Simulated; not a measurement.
# Layer-resolved density of states of three layers of 1T-SnSe₂

The density of states of three layers of 1T-SnSe₂, projected onto the atoms of each layer (PBE-D3(BJ), 12 × 12 k-points in the plane). Symbols along the top name the layers, the dashed line is the valence edge. The brightest or darkest 1 % of values share one colour.

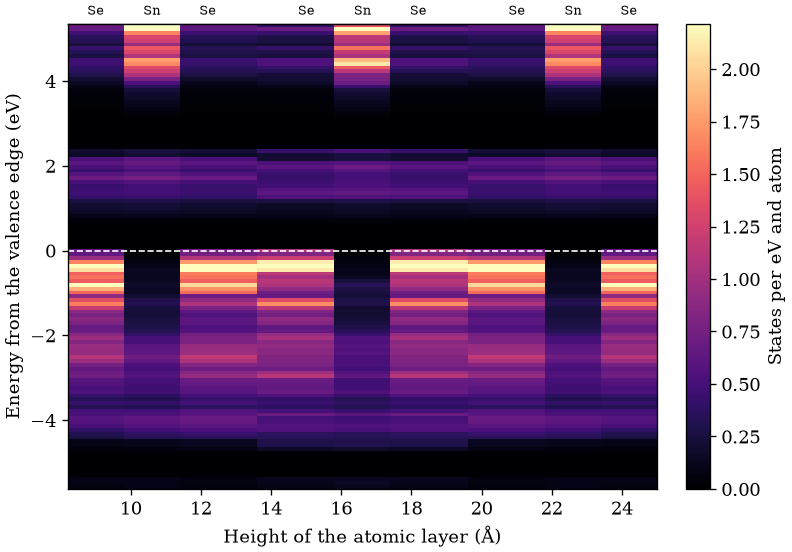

On this mesh of k-points the gap is 0.66 eV, and no layer has states in it. In the top 1 eV of the valence band the Se layers at 9.0, 12.2, 21.0 and 24.2 Å have the most states per atom (1.57 per eV), in the lowest 1 eV of the conduction band the Sn layer at 16.6 Å (0.32). Spin–orbit coupling is left out.

Unless a measurement is named, the values are calculated.

Run time: 73 s on 4 threads of Intel Xeon at 2.50GHz (Skylake/Cascade Lake), shared host (SCF, bands and DOS, PBE-D3(BJ), SnSe2, 9 atoms, k-mesh 12×12×1, cutoff 420 eV).
